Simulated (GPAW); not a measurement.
# Eigenchannels: BN in line between two Si chains

The transmission of BN in line between two Si chains is taken apart here into eigenchannels, independent ways through the junction (PBE in GPAW, DZP basis). They are numbered by size at each energy, so that one number can stand for different waves at different energies. The atoms stand where they were built, without relaxation. Both spins are treated alike.

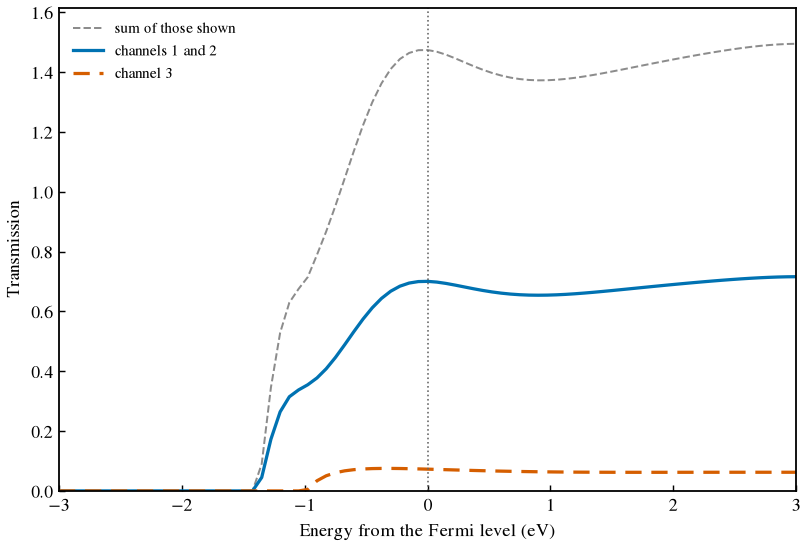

At the Fermi level channel 1, channel 2 and channel 3 pass 0.70, 0.70 and 0.07 of an electron wave for each spin. In this window channel 2 passes more than a tenth only from −1.27 eV on. The leads are straight, evenly spaced chains, which a free chain of such atoms needn't be.

Values given without a source come from calculations.

Cost of the run (GPAW, transmission, PBE, LCAO, Si10BN, 12 atoms, k-mesh 1×1×3, basis dzp, transverse mesh 1×1): 86 s of wall time on 1 thread of Arm Neoverse N1, shared host.
